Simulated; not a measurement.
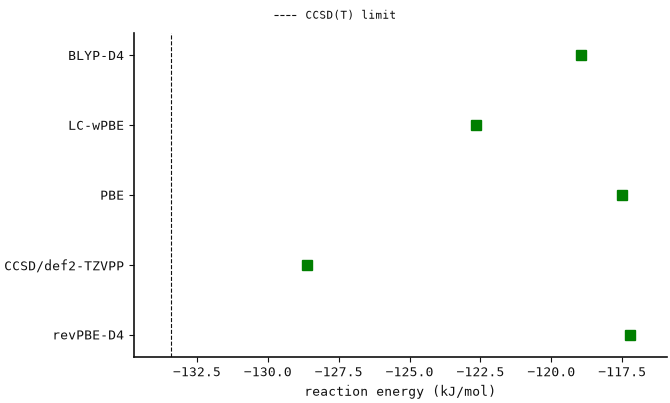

Electronic reaction energy of CH₅AlBNO (N[BH][Al]1[CH2][O]1) + H₂Te ([TeH2]) → CH₃AlOTe ([TeH][Al]1[CH2][O]1) + BNH₄ (BN) (SMILES in brackets) at several levels (functionals in def2-TZVPP unless a basis is named), isolated molecules at PBE0-D4 triple-zeta geometries, minima by their frequencies, no zero-point or thermal terms. The line is frozen-core CCSD(T) at the basis limit (MP2 extrapolated from triple and quadruple zeta, plus CCSD(T) less MP2 in a smaller set). No dispersion term is added to LC-wPBE and PBE. The distance of CCSD/def2-TZVPP to the limit includes basis error. Core potentials past Kr. The limit lies 4.8 kJ/mol from CCSD(T)/def2-TZVPP, so the line itself is uncertain by a part of that.

What range do the values span, the line included?

Answer. From −133.4 kJ/mol (CCSD(T) limit) to −117.2 kJ/mol (revPBE-D4).

Which level comes closest to the line (CCSD(T) limit), and which misses most?

Answer. Closest CCSD/def2-TZVPP (−128.6 kJ/mol), against −133.4 kJ/mol; farthest revPBE-D4 (−117.2 kJ/mol).

Note: outer-core shells are correlated without core-valence functions, which makes the correlated values less sure; spin-orbit coupling is left out, and with Te it can shift these values; one conformer of each flexible molecule.
